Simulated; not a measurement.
# What Ba does to the states of an Al surface

Ba on a (110) slab of Al, 5 metal layers, one Ba atom per 2 × 2 cell, on a bridge between two metal atoms. A PBE calculation by the program (a plane-wave cutoff of 420 eV and 6 × 8 × 1 k-points). Curves are smoothed (Gaussian, σ = 0.15 eV).

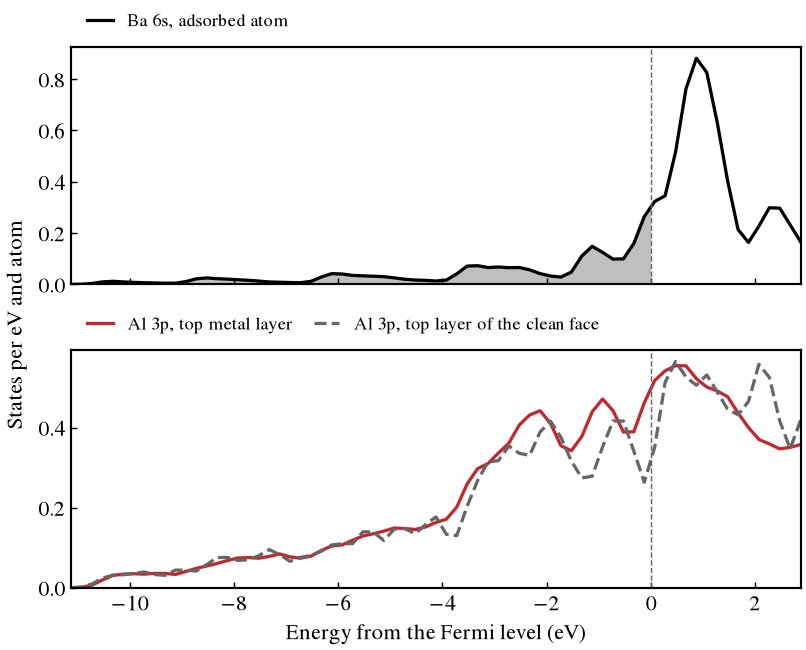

The filled Ba 6s states hold 0.4 electrons. The work function is 1.89 eV, against 3.95 eV for the clean face.

Wall times of the underlying runs (PBE, cutoff 420 eV), all on 4 threads of Intel Xeon 6975P-C (Granite Rapids), shared host:

| run | formula | atoms | k-mesh | wall time |
| --- | --- | --- | --- | --- |
| relaxation of atoms and DOS | Al | 5 | 10×14×1 | 8 s |
| SCF, states at listed k-points, fields at the nuclei and DOS | BaAl20 | 21 | 6×8×1 | 48 s |
